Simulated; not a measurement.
```tsv
atom	x (Å)	y (Å)	z (Å)
C	0.5668	1.4732	-0.2344
C	0.4933	0.1710	-0.4657
Cl	1.4919	-0.5604	-1.6855
Ge	-0.6871	-1.0615	0.4774
H	-0.0604	1.9215	0.5279
H	1.2393	2.1230	-0.7840
H	-1.6343	-1.7214	-0.5335
H	0.1605	-2.1391	1.1666
H	-1.4814	-0.2525	1.5140
```

Geometry: PBE0-D4/def2-TZVP.

Theory: RKS PBE0-D4/def2-TZVPP.

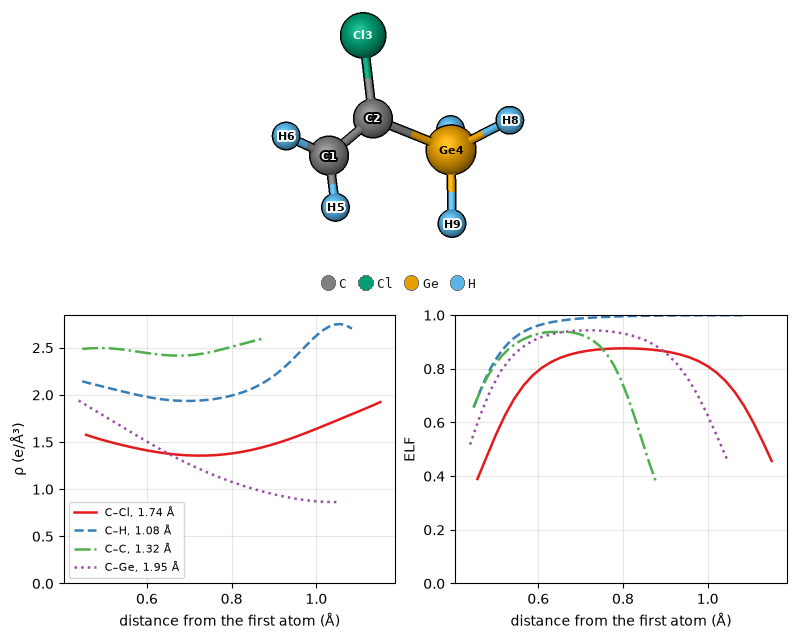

C$_{2}$H$_{5}$ClGe (SMILES C=[C](Cl)[GeH3]). Total electron density and ELF along straight lines between neighbouring atoms. The curves leave out the atomic cores. The structure is drawn too.

Question: What can be read from the curves?

Answer: C–Cl (1.74 Å): ρ is about 1.4 e/Å³ halfway; the ELF peaks at about 0.90 between the atoms (a covalent bond).
C–H (1.08 Å): the density is about 2 e/Å³ at the midpoint; the ELF climbs to about 1 towards the hydrogen, as it does in any bond to H: an ordinary covalent bond to hydrogen.
C–C (1.32 Å): ρ is about 2.4 e/Å³ halfway; the ELF peaks at about 0.95 between the atoms (a multiple bond).
C–Ge (1.95 Å): ρ is about 0.88 e/Å³ halfway; the ELF peaks at about 0.95 in the valence shell of C, 0.7 Å from its nucleus, and is about 0.70 at the midpoint.

Cost: the PBE0-D4/def2-TZVPP single point behind this (9 atoms in its input) took 2.2 s (wall time) on 4 threads of Intel Xeon at 2.6 GHz. Command: `dft run in.yaml --threads 4 --pin off --events-out ev --progress --plain --max-ram 10444MiB`. The host was shared with other jobs. The program was a development build.
